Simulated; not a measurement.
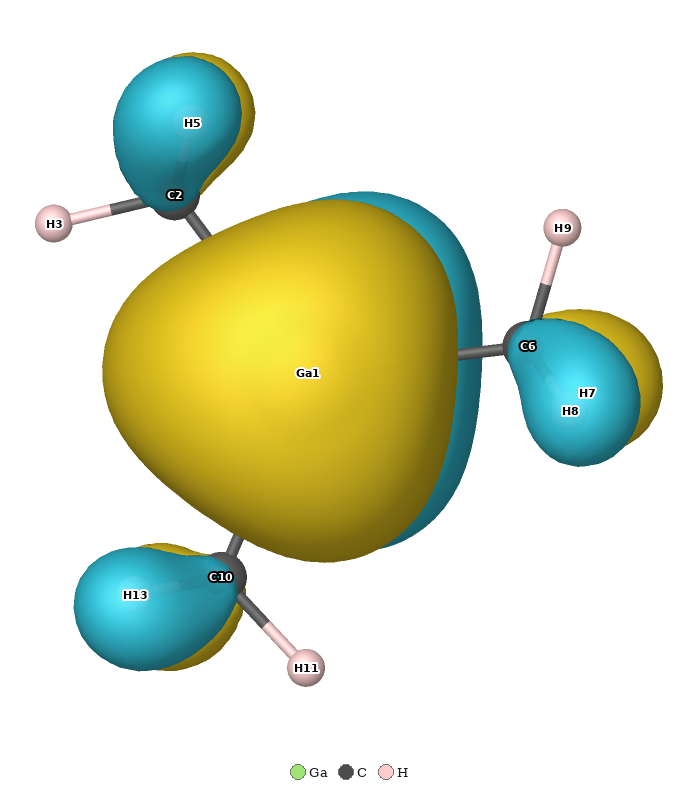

*C3H9Ga (GaMe3). One frontier orbital at ±0.08 Å⁻³ᐟ² (yellow and cyan are the two phases), seen at a tilt.*

Geometry: r2SCAN-D4/def2-SVP.

Method: RKS PBE0-D4/def2-TZVP.

```xyz
13

Ga   -0.0003    0.0005   -0.0089
C     1.9717   -0.0233   -0.0154
H     2.3993   -1.0364   -0.0624
H     2.3564    0.4697    0.8944
H     2.3602    0.5582   -0.8688
C    -0.9670    1.7195   -0.0057
H    -1.5676    1.8109    0.9161
H    -1.6823    1.7608   -0.8449
H    -0.3046    2.5961   -0.0706
C    -1.0049   -1.6963    0.0111
H    -2.0966   -1.5606   -0.0195
H    -0.7551   -2.2720    0.9193
H    -0.7092   -2.3272   -0.8446
```

Question: Which orbital is it: HOMO or LUMO?

Answer: The LUMO, at −0.49 eV. It lies mainly on Ga1 (about 65 %), C2 (about 5 %), C6 (about 5 %) and C10 (about 5 %).

The PBE0-D4/def2-TZVP single point behind this (13 atoms in its input) took 2.4 s (wall time) on 4 threads of Arm Neoverse V2. The host was shared, so the time is rough. The program was a development build.
